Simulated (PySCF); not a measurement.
**SiF4···CH2O: density, localisation and related maps**

Input

```
{"job": {"kind": "inter", "xc": "wB97M-D3(BJ)", "basis": "def2-SVPD", "pairs": false}, "charge": 0, "multiplicity": 1, "parts": [{"atoms": "0-4", "charge": 0, "multiplicity": 1}, {"atoms": "5-8", "charge": 0, "multiplicity": 1}]}
F      0.515343     1.027920    -1.262205
Si     0.568675     0.062591     0.013875
F      1.195808     0.708916     1.349052
F      0.935742    -1.474096    -0.243122
F     -0.988840    -0.028184     0.421422
C      3.678789     0.675211     0.038240
O      2.778945     0.190763    -0.603839
H      3.503470     1.095566     1.048112
H      4.705512     0.708146    -0.375850
```

Run with:

```sh
OMP_NUM_THREADS=1 python cluster_run.py task.json out
```

Geometry: PBE0-D3(BJ)/def2-SVPD.

Level of theory: PySCF 2.14.0, wB97M-D3(BJ)/def2-SVPD, SCF density, gas phase.

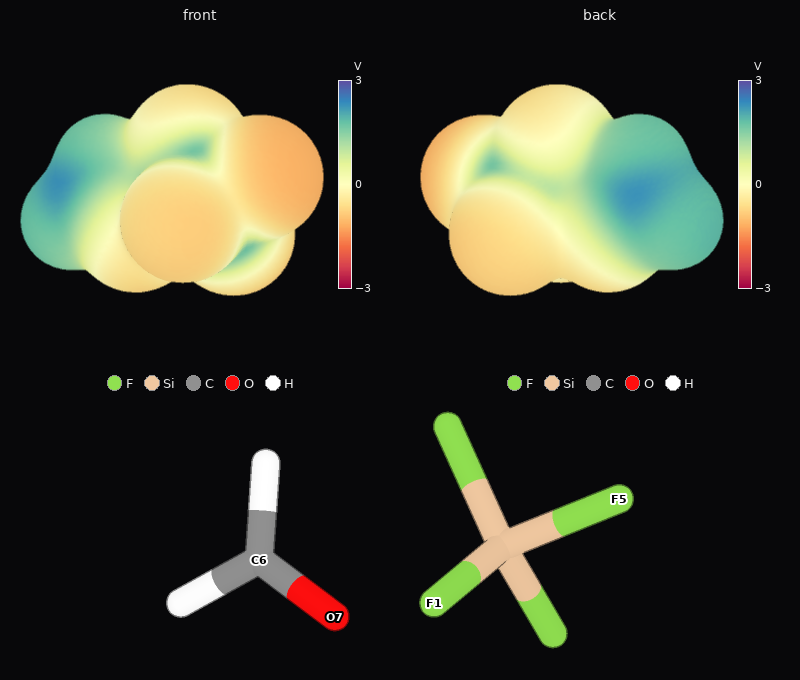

Figure 1. The electrostatic potential painted on the density surface at 0.002 e/bohr³, seen from the front and from behind; the colour scale runs from red (negative) to blue (positive). The bare structure is drawn below in the same view.

Describe the electrostatic potential map.

The most negative region (about −1.1 V, or −25 kcal/mol for a unit charge) lies over F5, the most positive (about +2.3 V, or +53 kcal/mol for a unit charge) over the π face of C6.

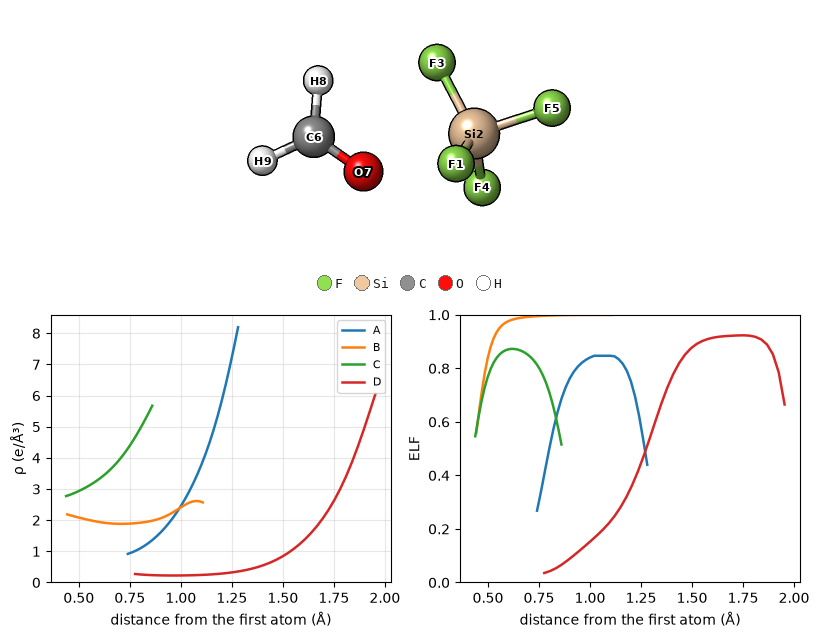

Figure 2. Total electron density and electron localisation function along straight lines between neighbouring atoms. The curves leave out the atomic cores. The structure is drawn too.

Which curve belongs to which contact (C–H, C–O, Si–F and Si–O)? The first atom named is at distance zero.

Curve A: Si–F (1.60 Å): ρ is about 1.1 e/Å³ halfway; the ELF peaks at about 0.85 in the valence shell of F, 0.6 Å from its nucleus, and is about 0.50 at the midpoint. Curve B: C–H (1.11 Å): the density is about 2 e/Å³ at the midpoint; the ELF climbs to about 1 towards the hydrogen, as it does in any bond to H: a covalent bond by its length. Curve C: C–O (1.21 Å): ρ at the midpoint is about 3.3 e/Å³; the ELF peaks at about 0.85 between the atoms (a short, multiple covalent bond). Curve D: Si2···O7 (2.30 Å): the density falls to about 0.22 e/Å³ on the way; the ELF is about 0.30 at the midpoint.

Run time: the PySCF run behind this (9 atoms in its input) took 53 s of wall time on one thread of Arm Neoverse V1, with a peak memory of 0.77 GiB. The host was shared with other jobs.
